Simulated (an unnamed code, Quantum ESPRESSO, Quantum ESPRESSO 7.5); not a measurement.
# Work function of Ti(0001), 4 layers, one monolayer of Pd on top sites

How much energy does it take to lift an electron out of Ti(0001), 4 layers, one monolayer of Pd on top sites, and how far do the settings matter?

Program: Quantum ESPRESSO 7.5. Level of theory: plane-wave DFT, PBE, GBRV ultrasoft pseudopotentials (geometry and cross-check by the unnamed code with PAW datasets; geometry under PBE). Results are calculated unless marked as measured.

## Step 1: The structure

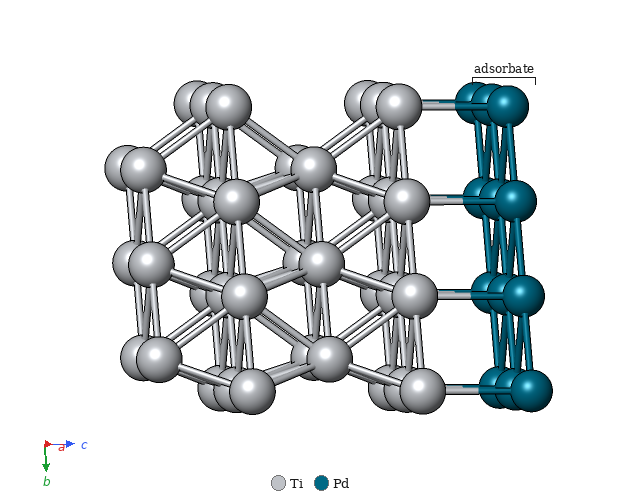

The cell as given, from the side, with the c axis across the page (titanium light grey, palladium blue). 2×3×1 cells are drawn. Some periodic images of atoms are drawn too.

The cell holds 5 atoms: 4 Ti and 1 Pd. Cell: a = 2.950 Å, b = 2.950 Å, c = 26.027 Å, α = 90.0°, β = 90.0°, γ = 60.0°. It derives from Ti. Vacuum lies along c.

## Step 2: Relaxation with the unnamed code

The geometry comes first, from a plane-wave PAW code, so that the later runs on this slab share one structure.

input.yaml reads:

```yaml
crystal:
  lattice:
    - [2.95, 0.0, 0.0]
    - [1.475, 2.5547749412, 0.0]
    - [0.0, 0.0, 26.0269]
  atoms:
    - { symbol: Ti, position: [0.6666666667, 0.6666666667, 0.3189008295] }
    - { symbol: Ti, position: [0.0, 0.0, 0.4088961805] }
    - { symbol: Ti, position: [0.6666666667, 0.6666666667, 0.4988915315] }
    - { symbol: Ti, position: [0.0, 0.0, 0.5888868824] }
    - { symbol: Pd, position: [0.0, 0.0, 0.7037680246] }
kpoints:
  mp_grid: { grid: [12, 12, 1] }
hamiltonian:
  xc: pbe
scf:
  occupations: { method: fermi_dirac, width: 0.1 }
  convergence: { dr2_threshold: 1.0e-08 }
efield:
  axis: 3
  dipole_correction: true
  ramp_position: 0.97
  ramp_width: 0.04
relax:
  f_tol: 0.01
  constraints: [{ sites: [0, 1] }]
output:
  write_potential: true
  write_density: true
  volumetric_format: npy
```

Command:

```sh
> dft run input.yaml --threads 4 --pin off --max-ram 8192MiB --backend cpu --events-out ev --progress --plain --runs-dir out
```

Numbers of over 12 decimals in the logs are rounded to 6 here.

The program printed:

```text
Engine: dft, aarch64-unknown-linux-gnu
Pseudopotentials: kind: paw
Pseudopotential: Ti, paw, valence charge 12, recommended cutoff 420 eV (normal), Ti.paw
Pseudopotential: Pd, paw, valence charge 18, recommended cutoff 420 eV (normal), Pd.paw
Functional definition: PBE
  parameter kappa = 0.804
  parameter beta = 0.066725
  exchange = pbe_x(kappa = kappa, mu = beta*pi^2/3)
  correlation = pbe_c(beta = beta)
Crystal: 5 atoms, lattice volume = 196.154 Å³
Basis set: ecut = 420 eV, 3783 PW (Γ), exchange–correlation on 40×40×360 points (8 copies of the dense FFT grid, shifted against one another)
Bands: 40, of which v1, the nominal top of the filled ones, is band 33 counted from 1 (32 counted from 0)
Symmetry: 6 space group operations
Space group: P3m1 (ITA 156), of the structure as read, at distance tolerance 5.8e-5 Å
k-points: 19 of 144 (time reversal used)
Non-local potential: Ti, projectors of the file, l = 0: 3, l = 1: 2, l = 2: 3, l = 3: 1
Non-local potential: Pd, projectors of the file, l = 0: 2, l = 1: 2, l = 2: 2, l = 3: 1
PAW form: soft (Blöchl's): semilocal exchange-correlation on the pseudo side does not see the compensation charge
PAW one-centre angular grid: Ti, 590 points (default); XC on 64 Gauss nodes
PAW one-centre angular grid: Pd, 590 points (default); XC on 64 Gauss nodes
Initial density: superposition of atomic densities (neutral atoms: chi_scale 0, normalization atom), corrected by the library's trained network
Initial wavefunctions: pseudopotential atomic-orbital guess
Functional: x = pbe(κ = 0.804, μ = 0.219515), c = pbe(β = 0.066725)
SCF iter   1: F=—  HF=-16969.638489 eV  |F-HF|=—  |Δ(HF+E_count)|=         —  Δρ=1.13e-2  dr2=2.55e0  ethr=1.77e-3  p=-0.045 e·Å  D=-4.12e-2 V/Å  ΔV_dip=1.07 eV  dr2_dipole=1.47e0  V_vac-E_F(+/−)=5.13/4.05 eV  ⟨swp⟩=8.5  Hψ=3235  notcnv=0
efield: sawtooth ramp at fractional position 0.9700 (set: `efield.ramp_position`, or a place that a band, a saddle search or an elastic batch's reference lends), width 0.0400; the density the first Hamiltonian is built on has a dipole p = -0.045 e·Å; the dipole correction subtracts the counter field D = -4.12e-2 V/Å, which shifts the + side's vacuum level by +1.07 eV against the − side's; the planar-averaged density in the ramp window peaks in size at 3.9e-5 e/Å³
preconditioner: auto → LDOS  [metal: Δε(μ)=0.006 eV  Ē_g=2.292 eV  σ=0.100 eV  W_gap=0.01  n_scr=18 (ndim 8)  ℏωp=13.5 eV  f_vac=0.475  D(μ)=9.01/eV (n_scr^D=100)  β→1.0]
SCF iter   2: F=—  HF=-16969.609660 eV  |F-HF|=—  |Δ(HF+E_count)|=   2.88e-2  Δρ=3.04e-3  dr2=6.30e-2  ethr=1.77e-3  p=-0.034 e·Å  D=-3.12e-2 V/Å  ΔV_dip=0.81 eV  dr2_dipole=2.48e-2  V_vac-E_F(+/−)=5.17/4.35 eV  ⟨swp⟩=1.4  Hψ=920  notcnv=0
SCF iter   3: F=—  HF=-16969.611567 eV  |F-HF|=—  |Δ(HF+E_count)|=   1.91e-3  Δρ=3.14e-3  dr2=2.64e-2  ethr=9.55e-5  p=-0.026 e·Å  D=-2.44e-2 V/Å  ΔV_dip=0.63 eV  dr2_dipole=1.82e-5  V_vac-E_F(+/−)=5.01/4.37 eV  ⟨swp⟩=3.1  Hψ=1659  notcnv=0
SCF iter   4: F=—  HF=-16969.607338 eV  |F-HF|=—  |Δ(HF+E_count)|=   4.23e-3  Δρ=4.91e-4  dr2=7.40e-4  ethr=4.00e-5  p=-0.031 e·Å  D=-2.87e-2 V/Å  ΔV_dip=0.75 eV  dr2_dipole=3.39e-4  V_vac-E_F(+/−)=5.13/4.38 eV  ⟨swp⟩=2.3  Hψ=1100  notcnv=0
SCF iter   5: F=—  HF=-16969.607371 eV  |F-HF|=—  |Δ(HF+E_count)|=   3.36e-5  Δρ=1.37e-4  dr2=9.97e-5  ethr=1.12e-6  p=-0.029 e·Å  D=-2.71e-2 V/Å  ΔV_dip=0.71 eV  dr2_dipole=7.62e-6  V_vac-E_F(+/−)=5.09/4.39 eV  ⟨swp⟩=2.4  Hψ=1134  notcnv=0
SCF iter   6: F=—  HF=-16969.607396 eV  |F-HF|=—  |Δ(HF+E_count)|=   2.45e-5  Δρ=6.54e-5  dr2=1.36e-5  ethr=1.51e-7  p=-0.030 e·Å  D=-2.73e-2 V/Å  ΔV_dip=0.71 eV  dr2_dipole=2.67e-6  V_vac-E_F(+/−)=5.10/4.39 eV  ⟨swp⟩=2.7  Hψ=1072  notcnv=0
SCF iter   7: F=—  HF=-16969.607409 eV  |F-HF|=—  |Δ(HF+E_count)|=   1.29e-5  Δρ=3.09e-5  dr2=3.90e-6  ethr=2.07e-8  p=-0.029 e·Å  D=-2.71e-2 V/Å  ΔV_dip=0.71 eV  dr2_dipole=9.07e-7  V_vac-E_F(+/−)=5.10/4.39 eV  ⟨swp⟩=2.5  Hψ=1054  notcnv=0
SCF iter   8: F=—  HF=-16969.607444 eV  |F-HF|=—  |Δ(HF+E_count)|=   3.55e-5  Δρ=1.26e-5  dr2=1.04e-6  ethr=5.91e-9  p=-0.029 e·Å  D=-2.70e-2 V/Å  ΔV_dip=0.70 eV  dr2_dipole=8.82e-8  V_vac-E_F(+/−)=5.10/4.40 eV  ⟨swp⟩=2.1  Hψ=1041  notcnv=0
SCF iter   9: F=—  HF=-16969.607445 eV  |F-HF|=—  |Δ(HF+E_count)|=   6.71e-7  Δρ=4.69e-6  dr2=1.17e-7  ethr=1.57e-9  p=-0.029 e·Å  D=-2.70e-2 V/Å  ΔV_dip=0.70 eV  dr2_dipole=1.88e-8  V_vac-E_F(+/−)=5.10/4.40 eV  ⟨swp⟩=2.2  Hψ=1027  notcnv=0
SCF iter  10: F=-16969.607445 eV  HF=-16969.607445 eV  |F-HF|=6.61e-8  |Δ(HF+E_count)|=   3.55e-8  Δρ=1.49e-6  dr2=5.71e-9  ethr=1.52e-11  p=-0.029 e·Å  D=-2.70e-2 V/Å  ΔV_dip=0.70 eV  dr2_dipole=2.64e-10  V_vac-E_F(+/−)=5.10/4.40 eV  ⟨swp⟩=8.8  Hψ=5831  notcnv=0
SCF 1 converged in 10 iterations: F = -16969.607445 eV  dr2 = 5.71e-9
  greatest PAW one-centre occupation: 0.999 electrons in one spin orbital (limit 2), on the Pd atom at site 4 (counted from 0), in its partial waves of l = 0
relax step   1: F+E_penalty+E_count = -16969.60744501 eV  Δ(F+E_penalty+E_count) = +0.000e0 eV  max|allowed force component| = 1.455e0 eV/Å  Δτ_max = 0.0000 Å  (10 SCF iters, accepted)
Initial density: handed on by an earlier stage of this run
Initial wavefunctions: those handed on with the density
SCF iter   1: F=—  HF=-16970.164836 eV  |F-HF|=—  |Δ(HF+E_count)|=         —  Δρ=1.91e-2  dr2=2.40e0  ethr=3.10e-3  p=-0.029 e·Å  D=-2.70e-2 V/Å  ΔV_dip=0.70 eV  dr2_dipole=3.38e-1  V_vac-E_F(+/−)=5.05/4.35 eV  ⟨swp⟩=4.6  Hψ=1911  notcnv=0
efield: sawtooth ramp at fractional position 0.9700 (set: `efield.ramp_position`, or a place that a band, a saddle search or an elastic batch's reference lends), width 0.0400; the density the first Hamiltonian is built on has a dipole p = -0.029 e·Å; the dipole correction subtracts the counter field D = -2.70e-2 V/Å, which shifts the + side's vacuum level by +0.70 eV against the − side's; the planar-averaged density in the ramp window peaks in size at 1.1e-5 e/Å³
preconditioner: auto → LDOS  [metal: Δε(μ)=0.016 eV  Ē_g=2.419 eV  σ=0.100 eV  W_gap=0.04  n_scr=18 (ndim 8)  ℏωp=13.5 eV  f_vac=0.478  D(μ)=8.57/eV (n_scr^D=88)  β→1.0]
SCF iter   2: F=—  HF=-16970.089614 eV  |F-HF|=—  |Δ(HF+E_count)|=   7.52e-2  Δρ=9.37e-3  dr2=2.61e-1  ethr=3.10e-3  p=-0.036 e·Å  D=-3.35e-2 V/Å  ΔV_dip=0.87 eV  dr2_dipole=3.40e-4  V_vac-E_F(+/−)=5.27/4.40 eV  ⟨swp⟩=2.1  Hψ=1188  notcnv=0
[...]
SCF iter   5: F=—  HF=-16970.351816 eV  |F-HF|=—  |Δ(HF+E_count)|=   2.98e-5  Δρ=2.06e-4  dr2=1.75e-4  ethr=2.27e-6  p=-0.006 e·Å  D=-5.89e-3 V/Å  ΔV_dip=0.15 eV  dr2_dipole=6.64e-5  V_vac-E_F(+/−)=4.55/4.39 eV  ⟨swp⟩=2.7  Hψ=1107  notcnv=0
SCF iter   6: F=—  HF=-16970.351850 eV  |F-HF|=—  |Δ(HF+E_count)|=   3.33e-5  Δρ=1.05e-4  dr2=6.50e-5  ethr=2.65e-7  p=-0.007 e·Å  D=-6.19e-3 V/Å  ΔV_dip=0.16 eV  dr2_dipole=5.61e-6  V_vac-E_F(+/−)=4.56/4.39 eV  ⟨swp⟩=2.1  Hψ=1049  notcnv=0
SCF iter   7: F=—  HF=-16970.351855 eV  |F-HF|=—  |Δ(HF+E_count)|=   5.71e-6  Δρ=2.60e-5  dr2=1.72e-6  ethr=9.85e-8  p=-0.007 e·Å  D=-6.17e-3 V/Å  ΔV_dip=0.16 eV  dr2_dipole=2.33e-7  V_vac-E_F(+/−)=4.55/4.39 eV  ⟨swp⟩=2.1  Hψ=961  notcnv=0
SCF iter   8: F=—  HF=-16970.351888 eV  |F-HF|=—  |Δ(HF+E_count)|=   3.26e-5  Δρ=7.54e-6  dr2=1.88e-7  ethr=2.61e-9  p=-0.007 e·Å  D=-6.17e-3 V/Å  ΔV_dip=0.16 eV  dr2_dipole=2.00e-8  V_vac-E_F(+/−)=4.55/4.39 eV  ⟨swp⟩=3.2  Hψ=1310  notcnv=0
SCF iter   9: F=—  HF=-16970.351888 eV  |F-HF|=—  |Δ(HF+E_count)|=   4.32e-7  Δρ=2.84e-6  dr2=1.74e-8  ethr=2.85e-10  p=-0.007 e·Å  D=-6.16e-3 V/Å  ΔV_dip=0.16 eV  dr2_dipole=2.80e-9  V_vac-E_F(+/−)=4.55/4.39 eV  ⟨swp⟩=2.8  Hψ=1368  notcnv=0
SCF iter  10: F=-16970.351888 eV  HF=-16970.351888 eV  |F-HF|=2.18e-9  |Δ(HF+E_count)|=   1.67e-7  Δρ=8.93e-7  dr2=2.57e-9  ethr=1.52e-11  p=-0.007 e·Å  D=-6.16e-3 V/Å  ΔV_dip=0.16 eV  dr2_dipole=2.86e-11  V_vac-E_F(+/−)=4.55/4.39 eV  ⟨swp⟩=9.8  Hψ=5252  notcnv=0
SCF 3 converged in 10 iterations: F = -16970.351888 eV  dr2 = 2.57e-9
relax step   3: F+E_penalty+E_count = -16970.35188839 eV  Δ(F+E_penalty+E_count) = -3.062e-1 eV  max|allowed force component| = 5.919e-1 eV/Å  Δτ_max = 0.1945 Å  (10 SCF iters, accepted)
[...]
relax step   4: F+E_penalty+E_count = -16970.44094314 eV  Δ(F+E_penalty+E_count) = -8.905e-2 eV  max|allowed force component| = 2.800e-1 eV/Å  Δτ_max = 0.1947 Å  (10 SCF iters, accepted)
[...]
relax step   5: F+E_penalty+E_count = -16970.46676532 eV  Δ(F+E_penalty+E_count) = -2.582e-2 eV  max|allowed force component| = 1.724e-2 eV/Å  Δτ_max = 0.1698 Å  (11 SCF iters, accepted)
SCF iter   1: F=—  HF=-16970.466861 eV  |F-HF|=—  |Δ(HF+E_count)|=         —  Δρ=5.60e-4  dr2=3.26e-3  ethr=6.90e-5  p=-0.004 e·Å  D=-3.79e-3 V/Å  ΔV_dip=0.10 eV  dr2_dipole=2.32e-5  V_vac-E_F(+/−)=4.52/4.42 eV  ⟨swp⟩=1.8  Hψ=1170  notcnv=0
efield: sawtooth ramp at fractional position 0.9700 (set: `efield.ramp_position`, or a place that a band, a saddle search or an elastic batch's reference lends), width 0.0400; the density the first Hamiltonian is built on has a dipole p = -0.004 e·Å; the dipole correction subtracts the counter field D = -3.79e-3 V/Å, which shifts the + side's vacuum level by +0.10 eV against the − side's; the planar-averaged density in the ramp window peaks in size at 6.7e-6 e/Å³
preconditioner: auto → LDOS  [metal: Δε(μ)=0.020 eV  Ē_g=2.878 eV  σ=0.100 eV  W_gap=0.05  n_scr=18 (ndim 8)  ℏωp=13.5 eV  f_vac=0.501  D(μ)=6.90/eV (n_scr^D=50)  β→1.0]
SCF iter   2: F=—  HF=-16970.466874 eV  |F-HF|=—  |Δ(HF+E_count)|=   1.28e-5  Δρ=3.24e-4  dr2=7.61e-4  ethr=4.94e-6  p=-0.005 e·Å  D=-4.72e-3 V/Å  ΔV_dip=0.12 eV  dr2_dipole=1.85e-5  V_vac-E_F(+/−)=4.54/4.42 eV  ⟨swp⟩=2.2  Hψ=1089  notcnv=0
SCF iter   3: F=—  HF=-16970.466764 eV  |F-HF|=—  |Δ(HF+E_count)|=   1.10e-4  Δρ=9.84e-5  dr2=3.91e-5  ethr=1.15e-6  p=-0.004 e·Å  D=-3.72e-3 V/Å  ΔV_dip=0.10 eV  dr2_dipole=1.24e-6  V_vac-E_F(+/−)=4.51/4.42 eV  ⟨swp⟩=2.2  Hψ=1061  notcnv=0
SCF iter   4: F=—  HF=-16970.466764 eV  |F-HF|=—  |Δ(HF+E_count)|=   3.47e-7  Δρ=1.61e-5  dr2=1.52e-6  ethr=5.92e-8  p=-0.004 e·Å  D=-3.83e-3 V/Å  ΔV_dip=0.10 eV  dr2_dipole=7.95e-10  V_vac-E_F(+/−)=4.52/4.42 eV  ⟨swp⟩=3.1  Hψ=1260  notcnv=0
SCF iter   5: F=—  HF=-16970.466803 eV  |F-HF|=—  |Δ(HF+E_count)|=   3.91e-5  Δρ=5.45e-6  dr2=9.89e-8  ethr=2.31e-9  p=-0.004 e·Å  D=-3.80e-3 V/Å  ΔV_dip=0.10 eV  dr2_dipole=1.58e-9  V_vac-E_F(+/−)=4.52/4.42 eV  ⟨swp⟩=2.1  Hψ=1030  notcnv=0
SCF iter   6: F=-16970.466803 eV  HF=-16970.466803 eV  |F-HF|=9.41e-9  |Δ(HF+E_count)|=   7.86e-8  Δρ=2.05e-6  dr2=8.25e-9  ethr=1.52e-11  p=-0.004 e·Å  D=-3.80e-3 V/Å  ΔV_dip=0.10 eV  dr2_dipole=2.05e-10  V_vac-E_F(+/−)=4.52/4.42 eV  ⟨swp⟩=10.6  Hψ=5620  notcnv=0
SCF 6 converged in 6 iterations: F = -16970.466803 eV  dr2 = 8.25e-9
relax step   6: F+E_penalty+E_count = -16970.46680334 eV  Δ(F+E_penalty+E_count) = -3.802e-5 eV  max|allowed force component| = 1.138e-3 eV/Å  Δτ_max = 0.0056 Å  (6 SCF iters, accepted)
NSCF: frozen V_eff on 19 k-points
the band table was solved once a step of the walk had ended and its energy, with any forces and stress, was formed, with the checks that follow a solve (3253 applications of the Hamiltonian). They found nothing against the state; the energy, forces and stress were not computed again (output.eigenvalues in the input reference)
WARN: The output density's exchange-correlation potential varies sharply where the density is thin. Do not read a vacuum level from v_tot or v_xc, or from such a field of the output density. On a cell that repeats whose density bears no net charge and no dipole along the vacuum's axis use v_es (v_loc + v_h of the components); under efield.dipole_correction with no amplitude use v_es + v_field, which holds any externa [...]
SCF converged after 6 iterations
Free energy (F): -16970.466803 eV
Harris-Foulkes:  -16970.466803 eV  (|F-HF|=9.41e-9)
Internal energy: -16970.242380 eV  (E = F + TS)
E sigma→0 (E₀):  -16970.354592 eV
Entropy (-TS):   -0.224423 eV (-44.885 meV/atom)
Fermi energy:    3.791247 eV
Dipole field:    D = -0.003816 V/Å  (p = -0.004137 e·Å, saw-weighted, corrected)
Work function:   Φ+ = 4.5154 eV   Φ− = 4.4160 eV
Levels:          The Fermi level and band energies are counted from a zero that moves with the ramp; work functions are not
--- Per-component energies (eV) ---
  E_band       = -1517.213811
  E_kinetic    = 1600.303952
  E_local      = -73637.440846  (includes V_loc(G=0)·N_el)
  E_nonlocal   = 250.825664
  E_hartree    = 35989.444092
  E_xc         = -555.576574
  E_vxc        = -695.225570  (∫ρ·V_xc dr)
  E_paw        = -7941.514854  (= ΣΔE_a)
  E_vpaw       = -1014.722265  (= ΣTr[D̂ρ^β])
  E_aug_tail   = 0.000687  (compensation charges beyond the density's cutoff)
  E_efield     = 0.000008  (sawtooth field / dipole correction)
  E_vefield    = 0.156926  (∫n·V_field dr)
  E_ewald      = 27323.715491
  E_smearing   = -0.224423  (= −TS)
  E_closure    = 0.000000  (closes the sum)
  Σ components = -16970.466803   (vs F -16970.466803, Δ=0.00e0)
--- Forces (eV/Å), atoms counted from 1 ---
  atom   1  Ti     0.00000000     0.00000000     0.56030653
  atom   2  Ti    -0.00000000    -0.00000000    -0.55882284
  atom   3  Ti    -0.00000000     0.00000000    -0.00113768
  atom   4  Ti    -0.00000000    -0.00000000     0.00009709
  atom   5  Pd     0.00000000     0.00000000    -0.00044512
  max |Σ_I F_I| component: 2.03e-6 eV/Å
--- Band table (eV; the first three rows and the last of 19) ---
  k-point 0: bands = [... 29 lower, 2.0034, 3.6996, 4.1510, 4.2487, 4.4671, 4.4671, 4.5382, 4.5382, ... 3 higher]
  k-point 1: bands = [... 29 lower, 1.9785, 3.6598, 3.9452, 4.1483, 4.3488, 4.3625, 4.5722, 4.5970, ... 3 higher]
  k-point 2: bands = [... 29 lower, 1.9217, 3.3913, 3.5879, 3.8728, 4.0342, 4.1869, 4.4687, 4.6256, ... 3 higher]
  k-point 18: bands = [... 29 lower, 2.6021, 3.1080, 3.2742, 3.7443, 3.7662, 3.8985, 4.0790, 4.4816, ... 3 higher]
--- Relaxed structure (6 steps of the walk, 6 accepted, 0 SCFs on fresh bases) ---
  F+E_penalty+E_count = -16970.46680334 eV   max|allowed force component| = 1.138e-3 eV/Å
  atoms:
    - { symbol: Ti, position: [0.666667, 0.666667, 0.3189008295] }
    - { symbol: Ti, position: [0, 0, 0.408896] }
    - { symbol: Ti, position: [0.666667, 0.666667, 0.499938] }
    - { symbol: Ti, position: [-2.3848264410017442e-18, 0, 0.586778] }
    - { symbol: Pd, position: [-3.2820856767981166e-17, 0, 0.674750] }
```

It took 25 s on 4 threads of Arm Neoverse V1, shared host; peak memory 0.55 GiB; 96 s of CPU time.

The steps of the relaxation:

```
step  energy less that of the first step (eV)  largest force component (eV/Å)
   1                                   0.0000                          1.4550
   2                                  -0.4382                          1.4757
   3                                  -0.7444                          0.5919
   4                                  -0.8335                          0.2800
   5                                  -0.8593                          0.0172
   6                                  -0.8594                          0.0011
```

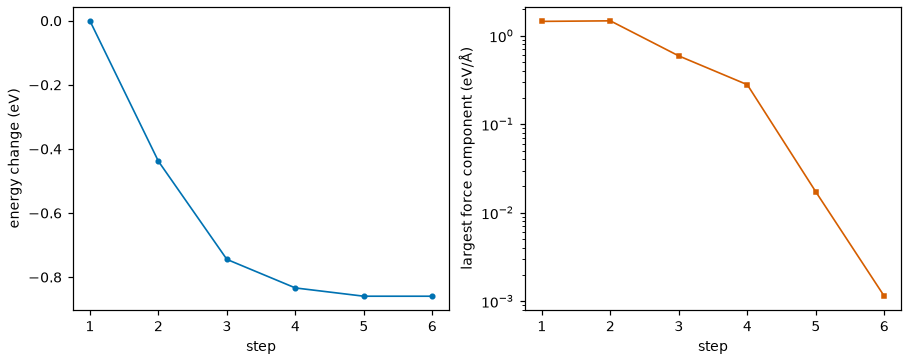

Energy and largest force along the relaxation.

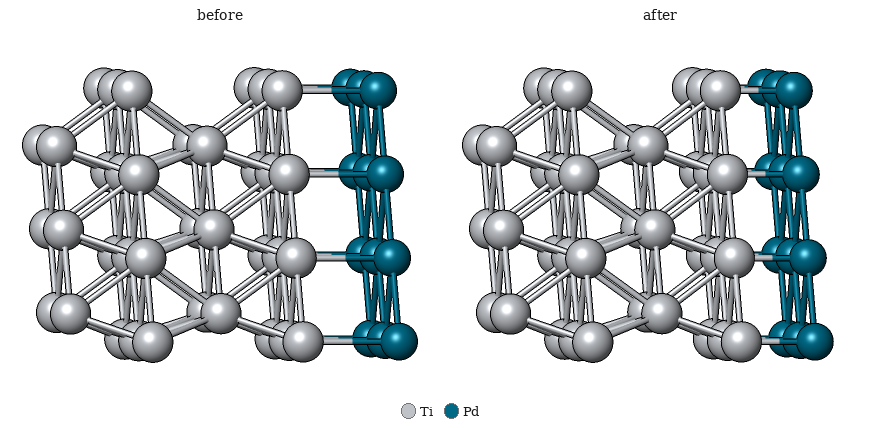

The structure before and after the relaxation, drawn at the same scale.

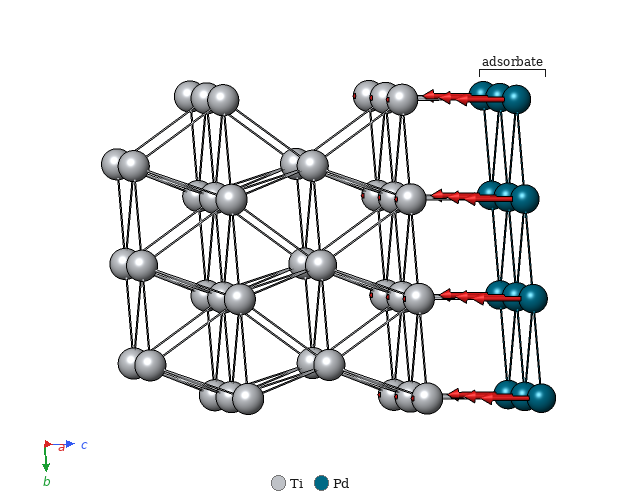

Displacements in the relaxation, exaggerated; the longest in the cell stands for 0.76 Å. 2×3×1 cells are drawn. Some periodic images of atoms are drawn too.

The atoms that moved most (Å):

```
atom     dx     dy      dz  length
 Pd5  0.000  0.000  -0.755   0.755
 Ti4  0.000  0.000  -0.055   0.055
 Ti3  0.000  0.000   0.027   0.027
```

Final coordinates:

```cif
data_structure
_symmetry_space_group_name_H-M 'P 1'
_symmetry_Int_Tables_number 1
_cell_length_a 2.9500
_cell_length_b 2.9500
_cell_length_c 26.0269
_cell_angle_alpha 90.000
_cell_angle_beta 90.000
_cell_angle_gamma 60.000
_cell_volume 196.15
loop_
_atom_site_label
_atom_site_type_symbol
_atom_site_fract_x
_atom_site_fract_y
_atom_site_fract_z
_atom_site_occupancy
Ti1 Ti 0.66667 0.66667 0.31890 1
Ti2 Ti 0.00000 0.00000 0.40890 1
Ti3 Ti 0.66667 0.66667 0.49994 1
Ti4 Ti 0.00000 0.00000 0.58678 1
Pd5 Pd 0.00000 0.00000 0.67475 1
```

The relaxation lowers the energy by 172 meV an atom. Held were the atoms numbered 1 and 2; the forces quoted are those on the free ones.

Read from the output:

```
free energy                     : -16970.4668 eV
energy at zero smearing         : -16970.3546 eV
smearing term TS                : 0.2244 eV
Fermi energy                    : 3.791 eV
symmetry operations             : 6
work function of the upper face : 4.515 eV
work function of the lower face : 4.416 eV
dipole along the normal         : -0.004137 e·Å
```

(Continued in part 2 of 8.)

[Logs are printed without paths, hosts, clocks, repeated set-up lines and the standing remarks that a program may print on its own settings, such as how far it seeks lower states.]

[Hosts, paths, dates, database ids (printed as entryN), source tags and the programs' standing remarks are cut or masked in the printed files.]

[Maps of the electrostatic potential energy from the unnamed code leave out the sawtooth potential of an applied field or a dipole correction, so their vacuum need not be flat; planar profiles and work functions include it.]
